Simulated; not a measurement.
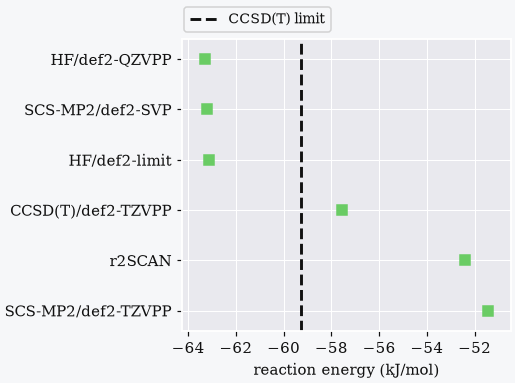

Electronic reaction energy of AsH₃O (O[AsH2]) + H₂ ([H][H]) → AsH₃ ([AsH3]) + H₂O (O) (SMILES in brackets) at several levels (functionals in def2-TZVPP unless a basis is named), isolated molecules at PBE0-D4 triple-zeta geometries, minima by their frequencies, no zero-point or thermal terms. The line is frozen-core CCSD(T) at the basis limit (MP2 extrapolated from triple and quadruple zeta, plus CCSD(T) less MP2 in a smaller set). The distance of SCS-MP2/def2-SVP, CCSD(T)/def2-TZVPP and SCS-MP2/def2-TZVPP to the limit includes basis error.

> What do zero-point energy and temperature add?

Zero-point change 10.8 kJ/mol; at 298.15 K and 1 bar the CCSD(T) limit plus thermal terms gives an enthalpy of reaction of −49.3 and a free energy of −53.9 kJ/mol (harmonic PBE0-D4 modes, ideal gas).

> What range do the values span, the line included?

From −63.3 kJ/mol (HF/def2-QZVPP) to −51.4 kJ/mol (SCS-MP2/def2-TZVPP).

Note: no scalar relativity up to krypton; outer-core shells are correlated without core-valence functions, which makes the correlated values less sure.
